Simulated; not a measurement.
# Electrostatic potential of Sr/Pt(110)

A slab of Sr/Pt(110) between vacuum on both sides (PBE, 4 × 6 k-points in the plane). The curve is the electrostatic potential energy of an electron, averaged over planes parallel to the surface; zero is the Fermi level.

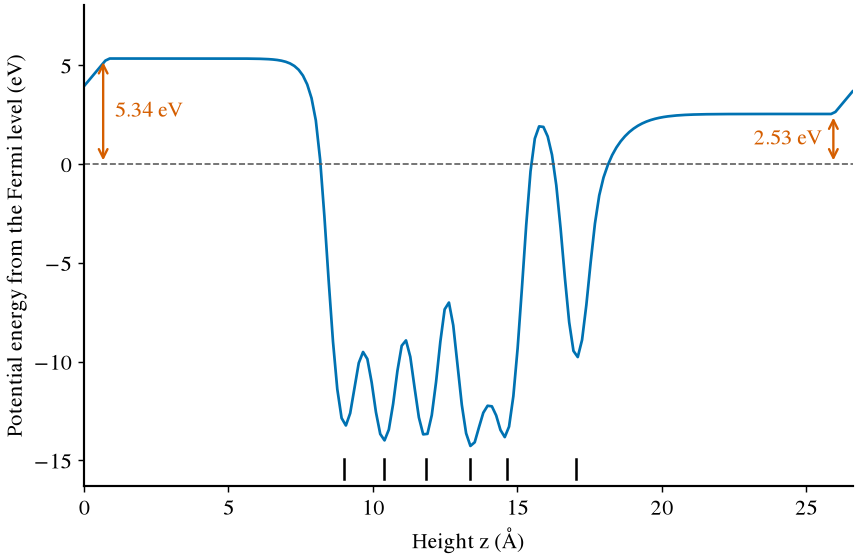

Away from the slab the potential is flat, and its height above the Fermi level is the work function: 2.53 eV on the upper face and 5.34 eV on the lower one. The difference of 2.81 eV is the step that the slab's dipole makes between its two sides. The kink at the cell's edge is the counter-step of the dipole correction. The ticks at the foot mark the six atomic layers, the adsorbate among them, 8.0 Å from the first to the last. There is one Sr atom to 21.7 Å² of surface. Sr sits on the upper face alone. The lower face is bare. Near the atoms the curve depends on how their cores are smoothed; only its flat parts count here. With so few layers the work function can still change by about a tenth of an eV as the slab grows.

Unless a measurement is named, the values are calculated.

Cost of the run (relaxation of atoms and DOS, PBE, SrPt10, 22 atoms, k-mesh 4×6×1, cutoff 420 eV): 13 min of wall time on 4 threads of Arm Neoverse V2, shared host.
